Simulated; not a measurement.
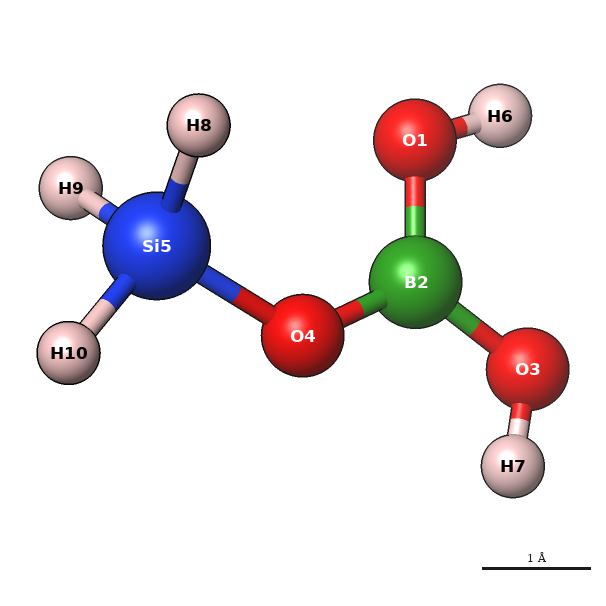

The view is orthographic, and the bar gives the scale. The computed structure is the end point of a PBE-D4/def2-SVP optimisation. No frequency run is at hand to confirm it as a minimum.

Write Cartesian coordinates in Å in the frame of the picture: x to the right, y up, z towards the viewer, origin at the mean of the atomic positions.

```xyz
10
BH5O3Si
O    0.92   1.14  -0.85
B    0.92  -0.19  -0.48
O    1.97  -1.00  -0.84
O   -0.13  -0.69   0.26
Si  -1.49   0.15   0.81
H    1.71   1.37  -1.36
H    1.83  -1.90  -0.51
H   -1.10   1.28   1.73
H   -2.30   0.69  -0.34
H   -2.32  -0.85   1.57
```

Cost: the calculation behind this (10 atoms in its input) needed 25 s (wall time) on 4 threads of Arm Neoverse V1. The host was shared with other jobs. The program was a development build.
